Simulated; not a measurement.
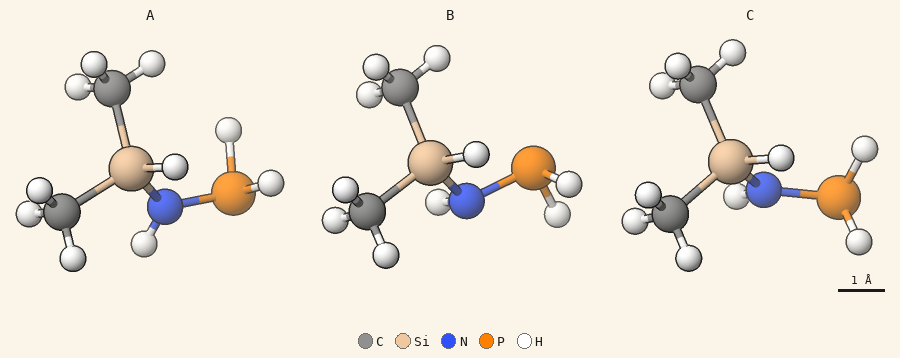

3 geometries from one relaxation of C$_{2}$H$_{10}$NPSi, in shuffled order. The picture is a ball-and-stick view, seen at a tilt.

The run was meant to prepare an end point of a later path (inversion) calculation, from a guessed geometry; whether the relaxed structure still is that end point isn't judged here.

All numbers below come from RKS CAM-B3LYP/6-31G* in the program. (no spin polarisation; force threshold 0.015 eV/Å; at most 40 steps)

### Put them in the order of the run, from the start to the converged end.

B, C, A. They are steps 0, 10, 32, at +0.923 eV, +0.051 eV relative to the last. The atom that moves furthest after the best rigid fit is an H atom (2.31 Å). By element the largest moves are H 2.31 Å, P 0.67 Å, C 0.27 Å, N 0.15 Å, Si 0.14 Å. Some distances before and after: H–N 1.118 → 1.011 Å, C–H 1.020 → 1.096 Å, N–Si 1.683 → 1.746 Å, C–H 1.040 → 1.095 Å. Among the angles between lasting bonds that change: Si–N–P 113.3° → 129.0°, Si–N–H 110.3° → 118.1°, P–N–H 105.3° → 112.7°. After 31 accepted moves (32 points after the start) the energy has fallen by 0.923 eV. The largest force component goes from 3.2 to 0.0061 eV/Å. The line search rejected the trial step at point 11 of the run, counted from 0.

The CAM-B3LYP/6-31G* relaxation behind this (15 atoms in its input) took 2.4 min on 2 threads of Arm Neoverse V1, with a peak memory of 0.3 GiB. Command: `dft run input.yaml --threads 2 --pin off --max-ram 3072MiB --backend cpu --events-out ev --progress --plain --runs-dir out`. The host was shared, so the time is rough. The program was a development build.
